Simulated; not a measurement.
# Static equation of state of random alloy of the zinc-blende InAs-InSb line, x = 0.625 (64 atoms)

The cell holds 64 atoms: 32 In, 12 As and 20 Sb. Cell: a = 12.987 Å, b = 13.022 Å, c = 12.988 Å, α = 89.7°, β = 90.4°, γ = 89.7°. It derives from InAs and InSb. The starting structure: Zinc-blende InAs-InSb: 64 atoms, 20 of 32 As sites given to Sb at random, cell and internal coordinates interpolated linearly between the end members (Vegard's rule); not relaxed, displaced by a Gaussian of 0.02 Å. Lattice constants are starting values near those of PBE.

Calculated with an electronic-structure code: Kohn-Sham DFT, PBE, PAW (set soft_2), plane waves; cutoff 420 eV, Γ point, fermi-dirac smearing of 0.025 eV. Cell and atoms were relaxed first, to V0 = 34.318 Å³ an atom at a residual P0 = 0.000 GPa. The cell was then scaled evenly, and the atoms were relaxed at each volume.

```
volume (Å³/atom)  pressure (GPa)
          30.886           5.337
          32.259               ?
          33.289           1.300
          35.348          -1.092
          36.377          -2.009
```

**Question.** Fit the third-order Birch–Murnaghan equation to the rows given and interpolate to the withheld row.

Worked fit:

Take the Eulerian strain f = ½[(V0/V)^(2/3) − 1] and the normalised pressure F = (P − P0) / [3f(1 + 2f)^(5/2)]. The third-order Birch–Murnaghan equation is then the line F = B0 + (3/2)B0(B′ − 4) f, so u = f and v = F.

```
      u = f  v = F (GPa)
  0.0363831      41.0228
  0.0102568      40.1726
-0.00975649      39.1965
 -0.0190505      38.7332
```

With n = 4: mean u = 0.00445823, mean v = 39.7813, Σ(u − ū)² = 0.0018075, Σ(u − ū)(v − v̄) = 0.074858. Slope b = 0.074858 / 0.0018075 = 41.414; intercept a = v̄ − b ū = 39.597.

So B0 = a = 39.6 GPa and B′ = 4 + 2b/(3a) = 4.70. At the withheld volume f = 0.02106, F = a + b f = 40.47 GPa, and P = P0 + 3f(1 + 2f)^(5/2) F.

Prediction at 32.259: 2.834 GPa. The run gave 2.831 GPa, so the fit is high by 0.0033 GPa (0.12 % of the value).

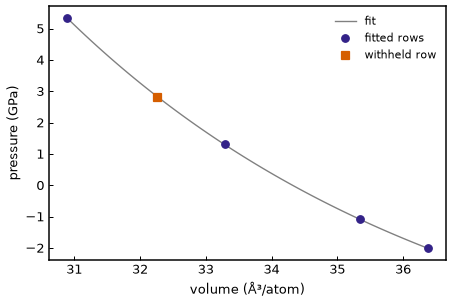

The fit, the rows that it rests on and the withheld row.

B′ = 4.7 lies in the range of 3 to 6 that is common for dense crystals. Among the rows given, the largest miss of the fit is at 30.886, by 0.010 GPa (0.14 % of the range of the table).

Limits: Static cells at zero temperature; the cell shape is held. The program notes that the SCF threshold of these relaxations is loose for the stress. Only the Γ point is sampled, in a cell whose shortest periodic width is 13 Å, which is coarse for a cell with partly filled levels.

Measured cost of this study's runs, whether or not they are used above (PBE, In8Sb5As3, 64 atoms, k-mesh 1×1×1, cutoff 420 eV), all on 4 threads of Arm Neoverse V2, shared host:

| run | runs | wall time |
| --- | --- | --- |
| SCF and DOS | 1 | 50 s |
| relaxation of atoms | 5 | 64 s to 1.8 min each |

[Logs are printed without paths, hosts, clocks, repeated set-up lines and the standing remarks that a program may print on its own settings, such as how far it seeks lower states.]

[Hosts, paths, dates, database ids (printed as entryN), source tags and the programs' standing remarks are cut or masked in the printed files.]
